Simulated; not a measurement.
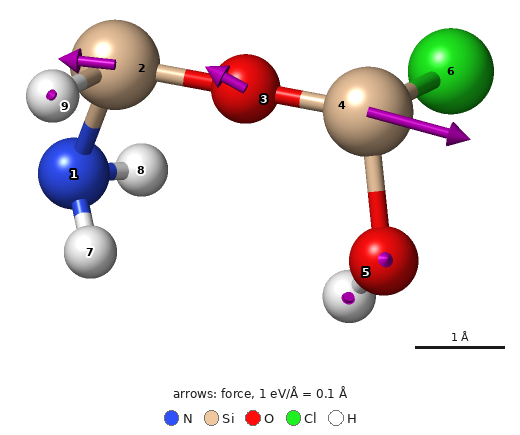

Starting geometry of Si2NH4O2Cl with the computed forces as purple arrows. The picture is a ball-and-stick view, seen from a free direction.

The run was meant to prepare an end point of a later path (inversion) calculation, from a guessed geometry; whether the relaxed structure still is that end point isn't judged here.

These are results of RKS PBE/def2-SVP, not measurements. Settings: no spin polarisation; force threshold 0.015 eV/Å; at most 40 steps.

Is this structure relaxed? If not, where do the atoms go?

It isn't relaxed: the largest force vector, on a Si atom, is 12.13 eV/Å. The final displacements have little in common with the starting forces (cosine between the two patterns 0.06). The energy falls by 349.2 kJ/mol in 23 geometry steps. Largest force component: 8.1 eV/Å at the start, 0.0092 eV/Å at the end. An H atom moves most after the best rigid fit: 1.69 Å. Largest moves by element: H 1.69 Å, O 1.15 Å, Cl 0.87 Å, N 0.84 Å, Si 0.54 Å. Among the contacts that change: O–Si 1.451 → 1.926 Å, O–Si 1.688 → 1.769 Å, O–Si 1.520 → 1.588 Å, N–Si 1.732 → 1.676 Å. Bond angles that change, for instance: Si–O–Si 175.5° → 126.9°, Si–N–H 104.7° → 128.3°, N–Si–O 104.5° → 122.1°. Among other motions, groups turn about O–Si by about 55°. Cost: 80 s on 2 threads of Arm Neoverse V1, on a shared host, peak memory 0.16 GiB.
